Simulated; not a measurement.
**CH6AlClFN: vertical energies of changing the electron count in Python**

What does it cost to change the electron count of CH6AlClFN? Aim: vertical energies of changing the electron count, for CH6AlClFN, run from a script.

Program: the Python package of the program. Level of theory: MP2/def2-SVPD. These are calculated values, not measurements.

## 1. The structure

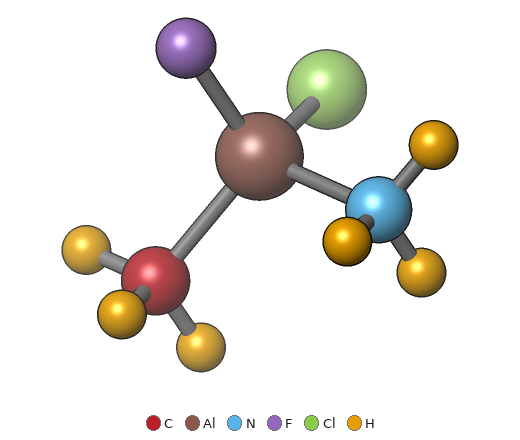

The starting structure, viewed from a chosen angle; carbon red, aluminium brown, nitrogen blue, fluorine purple, chlorine green, hydrogen amber.

The script holds or builds the structure itself.

## 2. Script

ip.py reads:

```python
'''Vertical ionisation energy and electron affinity of CH6AlClFN.'''

import dft

BASIS_SET = 'def2-SVPD'
METHOD = 'MP2'


def total_energy(molecule, charge=0, unpaired=0):
    calc = (
        molecule.calculation()
        .basis(gaussian=BASIS_SET)
        .correlation(METHOD)
    )
    if charge:
        calc = calc.charge(charge)
    if unpaired:
        calc = calc.spin('collinear', total=unpaired)
    report = calc.run(threads=1).report
    if report['published_state_doubts']:
        print('  doubts:', report['published_state_doubts'])
    return report['free_energy_ev']

GEOMETRY = '''
C     1.54720   -0.33500    0.47670
Al   -0.12490    0.69640    0.15880
N    -1.39050   -0.41240   -0.74510
F     0.24200    2.13910   -0.85430
Cl   -0.96690    1.34680    2.09570
H     2.28290    0.30730    1.00270
H     1.31840   -1.22380    1.09980
H     1.96860   -0.66260   -0.49560
H    -2.27220    0.12080   -0.91540
H    -1.60640   -1.25170   -0.16220
H    -0.99810   -0.72500   -1.66100
'''

geometry = dft.Crystal.molecule()
for line in GEOMETRY.strip().splitlines():
    symbol, *xyz = line.split()
    geometry = geometry.atom(symbol, [float(v) for v in xyz])

# total-energy differences at one geometry
parent = total_energy(geometry, 0, 0)
cation = total_energy(geometry, 1, 1)
print(f'E(N)   = {parent:.5f} eV')
print(f'E(N-1) = {cation:.5f} eV  (1 unpaired)')
print(f'vertical ionisation energy {cation - parent:.3f} eV')
anion = total_energy(geometry, -1, 1)
print(f'E(N+1) = {anion:.5f} eV  (1 unpaired)')
print(f'vertical electron affinity {parent - anion:.3f} eV' + ('' if anion < parent else ' (unbound in this basis)'))
print(f'fundamental gap IP - EA = {cation + anion - 2 * parent:.3f} eV')
```

## 3. What the engine is handed

The engine receives this input (first run):

```yaml
crystal:
  periodic: [false, false, false]
  atoms:
    - { symbol: C, position_ang: [1.5472, -0.335, 0.4767] }
    - { symbol: Al, position_ang: [-0.1249, 0.6964, 0.1588] }
    - { symbol: "N", position_ang: [-1.3905, -0.4124, -0.7451] }
    - { symbol: F, position_ang: [0.242, 2.1391, -0.8543] }
    - { symbol: Cl, position_ang: [-0.9669, 1.3468, 2.0957] }
    - { symbol: H, position_ang: [2.2829, 0.3073, 1.0027] }
    - { symbol: H, position_ang: [1.3184, -1.2238, 1.0998] }
    - { symbol: H, position_ang: [1.9686, -0.6626, -0.4956] }
    - { symbol: H, position_ang: [-2.2722, 0.1208, -0.9154] }
    - { symbol: H, position_ang: [-1.6064, -1.2517, -0.1622] }
    - { symbol: H, position_ang: [-0.9981, -0.725, -1.661] }
basis:
  gaussian:
    orbitals: def2-SVPD
correlation:
  method: mp2
```

## 4. Running it

The run is started by

```sh
python ip.py
```

Standard output:

```text
E(N)   = -24416.05707 eV
E(N-1) = -24406.12291 eV  (1 unpaired)
vertical ionisation energy 9.934 eV
E(N+1) = -24415.91570 eV  (1 unpaired)
vertical electron affinity -0.141 eV (unbound in this basis)
fundamental gap IP - EA = 10.076 eV
```

Wall time 44 s (1 thread of Arm Neoverse V2, shared host); peak memory 0.56 GiB.

## 5. What changed from run to run

The engine's inputs for the other runs:

Run 2, against run 1:

```diff
@@ -17,0 +18,4 @@
+magnetization:
+  spin_polarized: true
+  initial_magnetization: 1.0
+total_charge: 1.0
```

Run 3, against run 1:

```diff
@@ -17,0 +18,4 @@
+magnetization:
+  spin_polarized: true
+  initial_magnetization: 1.0
+total_charge: -1.0
```

## 6. The engine's runs

The 3 runs, in the order started:

```tsv
run	system	unpaired or total moment	energy (eV)	<S²>	iterations in all	CPU time (s)
1	CH6AlClFN	not set	-24416.0571	0.00	14	5.9
2	CH6AlClFN, charge +1	1	-24406.1229	0.76	61	27
3	CH6AlClFN, charge -1	1	-24415.9157	0.75	16	9.8
```

Totals carry meaning only in balanced differences at one level of theory.

## 7. Results

```
                  quantity      value
vertical ionisation energy   9.934 eV
vertical electron affinity  -0.141 eV
             runs compared          3
```

**Reading.** The ionisation energy is a difference of two total energies at the neutral geometry. The added electron isn't bound in this basis, so the negative affinity reflects the basis as much as the molecule. At this unrelaxed geometry removing an electron costs 9.93 eV and an added one is unbound in this basis (by 0.14 eV). The geometry is a force-field or estimated start, not a minimum of this method, and the basis set is short of its limit. All parts are taken at fixed geometry, without zero-point energy. At an unrelaxed start these energies can be a whole eV from those at the minimum, and a small affinity can change sign. A negative electron affinity means that the anion is unbound here; its size hangs on the basis and tends to about zero as the basis grows, and so does its part in any gap built on it.
